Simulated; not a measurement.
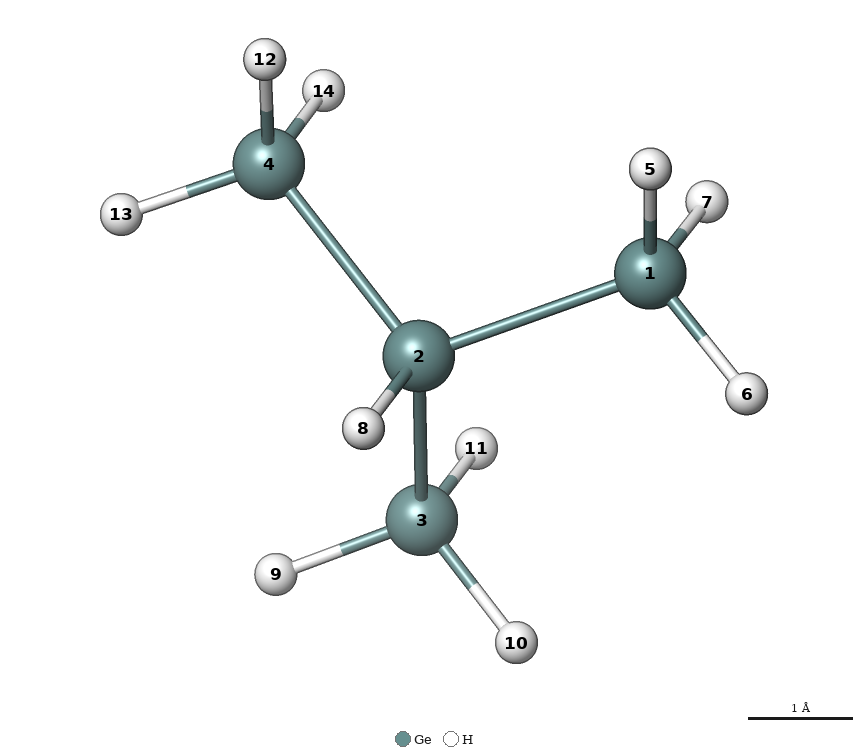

The view is orthographic, and the bar gives the scale. The geometry was computed by an optimisation with PBE0-D4/def2-TZVP. No frequency run is at hand to confirm it as a minimum.

Write Cartesian coordinates in Å in the frame of the picture: x to the right, y up, z towards the viewer, origin at the mean of the atomic positions.

```xyz
14
Ge4H10
Ge   2.01   0.49   1.00
Ge  -0.24  -0.31   0.56
Ge  -0.21  -1.90  -1.27
Ge  -1.69   1.55   0.01
H    2.01   1.50   2.16
H    2.94  -0.68   1.36
H    2.56   1.19  -0.26
H   -0.77  -1.01   1.82
H   -1.62  -2.43  -1.56
H    0.71  -3.09  -0.94
H    0.32  -1.21  -2.54
H   -1.73   2.56   1.17
H   -3.12   1.06  -0.27
H   -1.16   2.26  -1.24
```

Run time: the PBE0-D4/def2-TZVP relaxation behind this (14 atoms in its input) took 28 s of wall time on one NVIDIA H100 GPU, with 11 threads (processor not recorded). The program was a development build.
